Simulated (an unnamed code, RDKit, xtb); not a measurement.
**C6H5OPS: ranking a sample of isomers**

A sample of isomers of C6H5OPS is drawn. Aim: find which of them has the lowest free energy at 298.15 K, then its properties. The sample is small against all isomers, and the most stable one of this formula need not be in it.

The funnel: GFN2-xTB relaxations, single points with a density functional, relaxations at B3LYP-D3(BJ)/def2-SVP, harmonic vibrations (at GFN2-xTB), and a last energy at a higher level. All values are calculated.

### Step 1. Possible bonding patterns

Isomers were taken from a list of plausible structures; this is a sample, not all of them. That gives 4 candidates.

| label | SMILES | spin |
| --- | --- | --- |
| c193 | C#Cc1pcsc1OC | singlet |
| c326 | C#Cc1pc(OC)cs1 | singlet |
| c835 | C#Cc1coc(SC)p1 | singlet |
| c844 | C#Cc1pcc(OC)s1 | singlet |

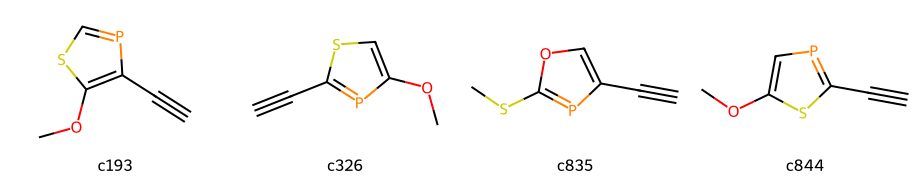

Structural formulas of the candidates.

Candidates are built by distance geometry, with a force field where one applies, in up to four conformers (letters a to d).

### Step 2. Cheap relaxation of all starts

All 6 starts are relaxed the same way. One of them, c844a (taken from a list of plausible isomers, embedded by distance geometry and MMFF94), in full:

start.xyz reads:

```xyz
14
c844a
C      0.758161     1.277798     2.926655
C     -0.129646     0.730014     2.378138
C     -1.263509     0.132596     1.678407
C     -2.995367    -1.522632     0.808499
C     -3.292506    -0.331689     0.197943
C     -4.579280     1.021285    -1.362378
O     -4.335938    -0.250430    -0.718098
P     -1.650798    -1.641124     2.016845
S     -2.238657     1.008880     0.585087
H      1.551356     1.755005     3.462744
H     -3.547604    -2.400236     0.639572
H     -3.723839     1.349910    -1.964360
H     -5.438478     0.931238    -2.014781
H     -4.834753     1.830377    -0.618753
```

Launch:

```bash
$ xtb start.xyz --gfn 2 --opt
```

The program printed, shortened:

```text
* xtb version 6.7.1
[...]
          :  # basis functions                  53          :
[...]
          :  # electrons                        46          :
[...]
          :  Hamiltonian                  GFN2-xTB          :
[...]
          :  net charge                          0          :
          :  unpaired electrons                  0          :
[...]
   *** convergence criteria satisfied after 13 iterations ***
[...]
   *** GEOMETRY OPTIMIZATION CONVERGED AFTER 10 ITERATIONS ***
[...]
   *** convergence criteria satisfied after 3 iterations ***
[...]
         ::                     SUMMARY                     ::
         :::::::::::::::::::::::::::::::::::::::::::::::::::::
         :: total energy             -25.124590153075 Eh    ::
         :: gradient norm              0.000847398823 Eh/a0 ::
         :: HOMO-LUMO gap              2.449685213294 eV    ::
         ::.................................................::
         :: SCC energy               -25.483434007957 Eh    ::
         :: -> isotropic ES            0.015773374833 Eh    ::
         :: -> anisotropic ES          0.001175427588 Eh    ::
         :: -> anisotropic XC          0.012469418669 Eh    ::
         :: -> dispersion             -0.013875737561 Eh    ::
         :: repulsion energy           0.358843854883 Eh    ::
         :: add. restraining           0.000000000000 Eh    ::
         :: total charge               0.000000000000 e     ::
         :::::::::::::::::::::::::::::::::::::::::::::::::::::
[...]
        23        2.0000           -0.3665525              -9.9744 (HOMO)
        24                         -0.2765282              -7.5247 (LUMO)
[...]
     #   Z          covCN         q      C6AA      α(0)
     1   6          1.910    -0.098    33.812     9.391
     2   6          2.118    -0.019    31.331     9.045
     3   6          2.887     0.019    27.577     8.609
     4   6          2.939    -0.095    30.386     9.041
     5   6          3.002     0.163    24.471     8.115
     6   6          3.659     0.039    20.202     6.450
     7   8          1.713    -0.253    18.193     5.759
     8  15          2.391     0.001   172.333    24.388
     9  16          2.410    -0.065   143.748    20.179
    10   1          0.928     0.082     1.962     2.190
    11   1          0.926     0.054     2.271     2.357
    12   1          0.924     0.051     2.307     2.375
    13   1          0.925     0.071     2.077     2.254
    14   1          0.924     0.051     2.307     2.375
[...]
molecular dipole:
                 x           y           z       tot (Debye)
 q only:       -0.291       0.421      -0.382
   full:       -0.439       0.622      -0.572       2.419
molecular quadrupole (traceless):
[...]
          | TOTAL ENERGY              -25.124590153075 Eh   |
          | GRADIENT NORM               0.000847398823 Eh/α |
          | HOMO-LUMO GAP               2.449685213294 eV   |
           -------------------------------------------------
[...]
```

Hardware: 4 threads of Arm Neoverse V2, shared host.

### Step 3. What the search left

6 of the 6 relaxations converged. 6 distinct structures remain:

| label | start | SMILES after | spin | energy (kcal/mol) |
| --- | --- | --- | --- | --- |
| c835a | drawn | C#Cc1coc(SC)p1 | singlet | 0.0 |
| c844a | drawn | C#Cc1pcc(OC)s1 | singlet | 1.2 |
| c326a | drawn | C#Cc1pc(OC)cs1 | singlet | 2.1 |
| c326b | drawn | C#Cc1pc(OC)cs1 | singlet | 2.4 |
| c193a | drawn | C#Cc1pcsc1OC | singlet | 3.2 |
| c193b | drawn | C#Cc1pcsc1OC | singlet | 4.5 |

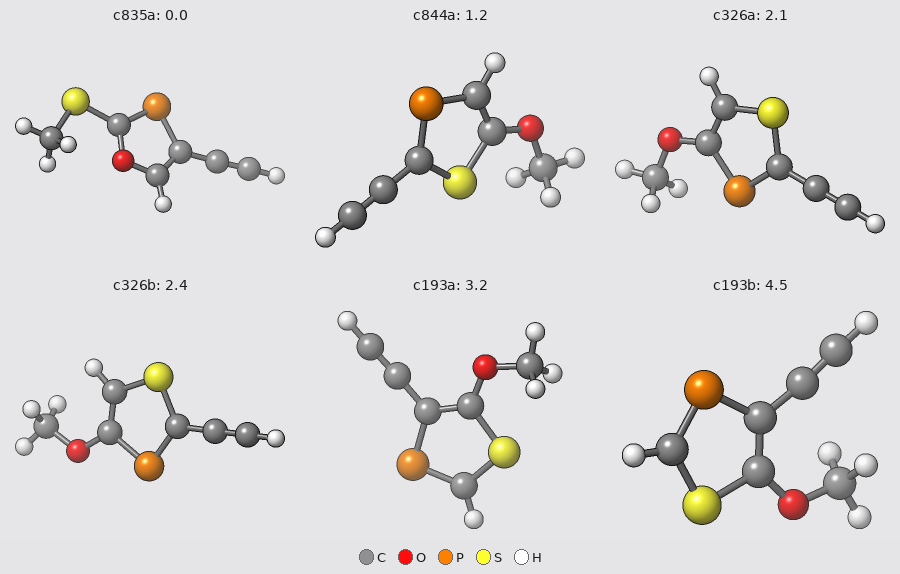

The 6 lowest minima that did not fall apart, with their GFN2-xTB energies in kcal/mol.

### Step 4. Screening with a density functional

A choice of the minima (the low ones first, few conformers of a pattern, up to a cap) and the lowest that fell apart get a single point at r2SCAN-D4/def2-SVP on the tight-binding geometry, and one at HF/STO-3G for comparison. The lowest singlets are also tried as triplets at the same geometry (label ending in t). The first, c835a:

input.yaml reads:

```yaml
crystal:
  periodic: [false, false, false]
  atoms:
    - {symbol: C, position_ang: [2.177993, -2.286837, 1.278768]}
    - {symbol: C, position_ang: [1.174974, -1.630670, 1.203452]}
    - {symbol: C, position_ang: [0.025516, -0.828911, 1.106076]}
    - {symbol: C, position_ang: [-1.219107, -1.207303, 1.508912]}
    - {symbol: C, position_ang: [-1.693711, 0.821216, 0.775727]}
    - {symbol: C, position_ang: [-4.359618, 1.371820, 1.088482]}
    - {symbol: O, position_ang: [-2.186452, -0.295601, 1.330327]}
    - {symbol: P, position_ang: [-0.000127, 0.831063, 0.432937]}
    - {symbol: S, position_ang: [-2.823543, 2.120143, 0.470933]}
    - {symbol: H, position_ang: [3.043898, -2.875293, 1.338384]}
    - {symbol: H, position_ang: [-1.529682, -2.136935, 1.950705]}
    - {symbol: H, position_ang: [-4.253422, 1.143620, 2.144559]}
    - {symbol: H, position_ang: [-4.579427, 0.472911, 0.520783]}
    - {symbol: H, position_ang: [-5.135987, 2.114194, 0.937820]}
basis:
  gaussian:
    orbitals: def2-SVP
hamiltonian:
  xc: {name: r2SCAN}
  dispersion: d4
scf:
  lower_state_search: "off"
```

Launch:

```bash
$ dft run input.yaml --threads 4 --pin off --max-ram 7830MiB --events-out events.jsonl --progress --plain --runs-dir runs
```

The program printed, shortened:

```text
Warning: RAYON_NUM_THREADS=4 ignored (pool sized by the plan → 4); use --threads N
Functional definition: r2SCAN
  name "r2SCAN"
[...]
1793 factors; their error is unknown
[...]
mean field -28453.09607778 eV, -1045.6319946574 hartree, gradient 1.4e-6 eV, S^2 0.000000; 0 other end points of the search recorded, 0 dependent functions left out
reference -28453.09608895 eV, -1045.6319950679 hartree; 40, 40 occupied and 119, 119 virtual orbitals, 1793 factors
Total energy: -28453.21924367 eV, -1045.6365209201 hartree
Checks for a lower state left out: stability, starts, cluster_reference, orbital_swaps, neighbouring_geometries, increment
```

It took 2.1 s on 4 threads of Arm Neoverse V2, shared host; peak memory 0.23 GiB.

Relative energies in kcal/mol, each column from its lowest structure that stays in one piece:

| label | SMILES | spin | GFN2-xTB | HF/STO-3G | r2SCAN-D4/def2-SVP |
| --- | --- | --- | --- | --- | --- |
| c844a | C#Cc1pcc(OC)s1 | singlet | 1.2 | 7.8 | 0.0 |
| c326a | C#Cc1pc(OC)cs1 | singlet | 2.1 | 8.5 | 1.0 |
| c835a | C#Cc1coc(SC)p1 | singlet | 0.0 | 0.0 | 1.4 |
| c193a | C#Cc1pcsc1OC | singlet | 3.2 | 9.7 | 1.6 |
| c326b | C#Cc1pc(OC)cs1 | singlet | 2.4 | 7.0 | 1.7 |
| c193b | C#Cc1pcsc1OC | singlet | 4.5 | 9.4 | 3.2 |
| c844at | C#Cc1pcc(OC)s1 | triplet | – | – | 53.5 |
| c326at | C#Cc1pc(OC)cs1 | triplet | – | – | 56.6 |
| c835at | C#Cc1coc(SC)p1 | triplet | – | – | 67.7 |

### Step 5. Relaxing the best candidates

4 candidates are relaxed at B3LYP-D3(BJ)/def2-SVP (chosen among the lowest in one piece). The first, c844a:

input.yaml reads:

```yaml
crystal:
  periodic: [false, false, false]
  atoms:
    - {symbol: C, position_ang: [0.673908, 1.324995, 2.859571]}
    - {symbol: C, position_ang: [-0.231318, 0.737274, 2.326042]}
    - {symbol: C, position_ang: [-1.277646, 0.067635, 1.692321]}
    - {symbol: C, position_ang: [-3.022568, -1.541450, 0.807601]}
    - {symbol: C, position_ang: [-3.294801, -0.364149, 0.181383]}
    - {symbol: C, position_ang: [-4.494241, 1.035093, -1.283741]}
    - {symbol: O, position_ang: [-4.305006, -0.230271, -0.695420]}
    - {symbol: P, position_ang: [-1.675175, -1.590929, 1.934341]}
    - {symbol: S, position_ang: [-2.261016, 0.976127, 0.573062]}
    - {symbol: H, position_ang: [1.460905, 1.819419, 3.344830]}
    - {symbol: H, position_ang: [-3.626203, -2.411045, 0.607917]}
    - {symbol: H, position_ang: [-3.613165, 1.339318, -1.858172]}
    - {symbol: H, position_ang: [-5.349191, 0.933217, -1.949197]}
    - {symbol: H, position_ang: [-4.705342, 1.795760, -0.525018]}
basis:
  gaussian: {orbitals: def2-SVP}
hamiltonian: {xc: {name: B3LYP}, dispersion: d3bj}
scf: {lower_state_search: off}
relax: {f_tol: 0.006}
```

Launch:

```bash
$ dft run input.yaml --threads 4 --pin off --max-ram 7830MiB --events-out events.jsonl --progress --plain --runs-dir runs
```

The program printed, shortened:

```text
Warning: RAYON_NUM_THREADS=4 ignored (pool sized by the plan → 4); use --threads N
[...]
Functional definition: B3LYP
  name "B3LYP"
[...]
1764 factors; integrals over basis functions are off by at most 2.7e-4 eV
[...]
mean field -28460.02131043 eV, -1045.8864922629 hartree, gradient 2.9e-6 eV, S^2 0.000000; 0 other end points of the search recorded, 0 dependent functions left out
[...]
reference -28460.02161529 eV, -1045.8865034664 hartree; 40, 40 occupied and 119, 119 virtual orbitals, 1764 factors
relax step   1: F+E_penalty+E_count = -28460.86864009 eV  Δ(F+E_penalty+E_count) = +0.000e0 eV  max|allowed force component| = 7.932e-1 eV/Å  Δτ_max = 0.0000 Å  (19 SCF iters, accepted)
[...]
relax step   6: F+E_penalty+E_count = -28460.92760023 eV  Δ(F+E_penalty+E_count) = -6.182e-4 eV  max|allowed force component| = 6.195e-3 eV/Å  Δτ_max = 0.0071 Å  (23 SCF iters, accepted)
[...]
Atom 5 at    -4.514778     1.040444    -1.301981 Å, force    -0.000199    -0.001007    -0.000116 eV/Å
Atom 6 at    -4.305522    -0.223702    -0.698793 Å, force     0.001022     0.000052     0.000697 eV/Å
Atom 7 at    -1.675476    -1.608224     1.939250 Å, force     0.000230     0.000449     0.000052 eV/Å
Atom 8 at    -2.249975     0.966458     0.583581 Å, force    -0.000526    -0.000395    -0.000134 eV/Å
Atom 9 at     1.514552     1.849910     3.375645 Å, force    -0.000071     0.000089    -0.000162 eV/Å
Atom 10 at    -3.654127    -2.434192     0.596054 Å, force    -0.000176    -0.000028    -0.000317 eV/Å
Atom 11 at    -3.631284     1.354785    -1.885193 Å, force    -0.000115    -0.000230    -0.000516 eV/Å
Atom 12 at    -5.374450     0.929760    -1.974549 Å, force    -0.000002     0.000653     0.000560 eV/Å
Atom 13 at    -4.739210     1.811369    -0.543822 Å, force    -0.000072     0.000139    -0.000173 eV/Å
Dipole moment:    -0.320284     0.367501    -0.388824 e Å
Checks for a lower state left out: stability, starts, cluster_reference, orbital_swaps, neighbouring_geometries, increment
```

Run time: 17 s. Hardware: 4 threads of Arm Neoverse V2, shared host; peak memory 0.46 GiB.

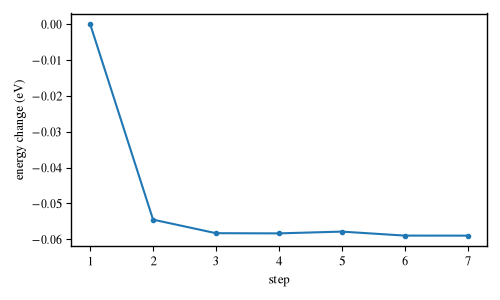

Energy along the run, all evaluated steps.

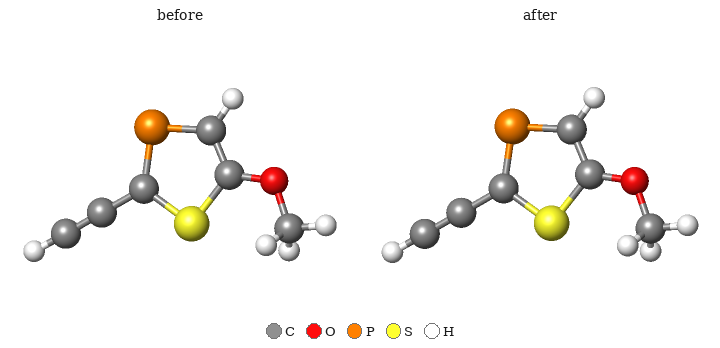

Before and after, at one scale.

After the run. Bond lengths: C1–C2 1.217 Å, C2–C3 1.411 Å, C4–C5 1.375 Å, C5–O7 1.341 Å, C6–O7 1.416 Å, C3–P8 1.735 Å, C4–P8 1.764 Å, C3–S9 1.749 Å, C5–S9 1.751 Å, C1–H10 1.073 Å, C4–H11 1.092 Å, C6–H12 1.104 Å, C6–H13 1.097 Å, C6–H14 1.104 Å. Some angles: C1–C2–C3 180.0°, C2–C3–P8 125.8°, C2–C3–S9 117.4°, P8–C3–S9 116.7°, C4–C5–O7 123.0°, C4–C5–S9 115.9°, O7–C5–S9 121.1°, C5–C4–P8 117.9°, C5–O7–C6 119.2°, C3–P8–C4 94.2°.

### Step 6. After refinement

| label | spin | r2SCAN-D4/def2-SVP (kcal/mol) | B3LYP-D3(BJ)/def2-SVP, relaxed (kcal/mol) | time |
| --- | --- | --- | --- | --- |
| c844a | singlet | 0.0 | 0.0 | 17 s |
| c326a | singlet | 1.0 | 0.8 | 21 s |
| c835a | singlet | 1.4 | 0.8 | 19 s |
| c193a | singlet | 1.6 | 1.5 | 20 s |

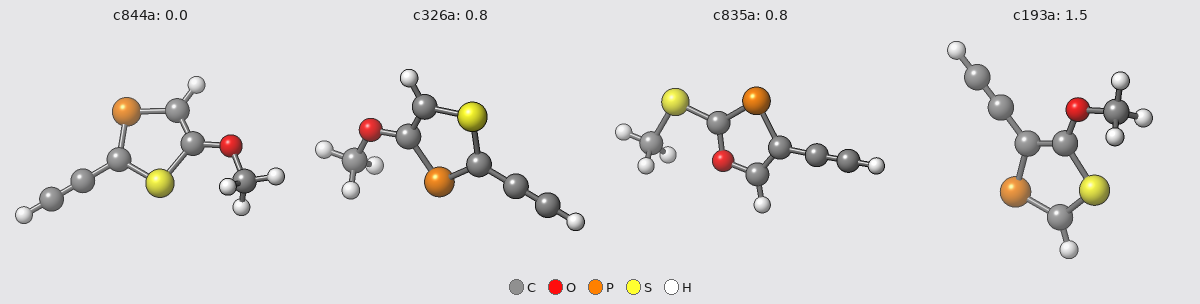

The relaxed structures, with energies at B3LYP-D3(BJ)/def2-SVP in kcal/mol.

(Continued in part 2 of 2.)
